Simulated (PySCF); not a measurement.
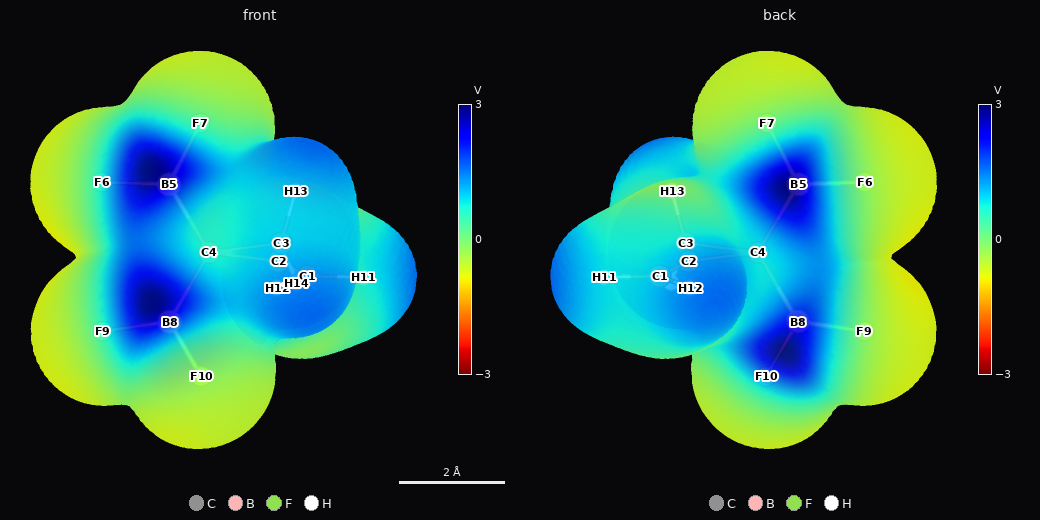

*C4H4B2F4. The molecular electrostatic potential painted on the density surface at 0.004 e/bohr³, seen from the front and from behind; red is negative and blue positive.*

Geometry: GFN2-xTB.

The calculation used PySCF, PBE0/def2-SVPD, SCF density, gas phase.

```yaml
atoms:
  - { symbol: C, position_ang: [1.4394, 1.2126, -1.0144] }
  - { symbol: C, position_ang: [0.8504, 0.4526, -0.1333] }
  - { symbol: C, position_ang: [0.8109, -0.2696, 1.1082] }
  - { symbol: C, position_ang: [-0.4345, -0.2891, 0.1684] }
  - { symbol: B, position_ang: [-1.6340, 0.6126, 0.5859] }
  - { symbol: F, position_ang: [-2.8521, 0.4916, 0.1047] }
  - { symbol: F, position_ang: [-1.5010, 1.5828, 1.4729] }
  - { symbol: B, position_ang: [-0.6575, -1.5857, -0.6653] }
  - { symbol: F, position_ang: [-1.7916, -1.9008, -1.2524] }
  - { symbol: F, position_ang: [0.3035, -2.4750, -0.8423] }
  - { symbol: H, position_ang: [2.4439, 1.5669, -0.8527] }
  - { symbol: H, position_ang: [0.9539, 1.5141, -1.9267] }
  - { symbol: H, position_ang: [0.7056, 0.2815, 2.0316] }
  - { symbol: H, position_ang: [1.3621, -1.1950, 1.1932] }
```

Describe the electrostatic potential map.

The most negative region (about −0.9 V, or −21 kcal/mol for a unit charge) lies over F6 and F9, the most positive (about +2.9 V, or +67 kcal/mol for a unit charge) over B5 and B8.

What dipole moment does the calculation give?

Its dipole moment is 2.37 D.

A run of the TDDFT PBE0/def2-SVPD calculation behind this (14 atoms in its input) needed 57 s on one thread of Arm Neoverse V1, with a peak memory of 0.97 GiB. The host was shared with other jobs.
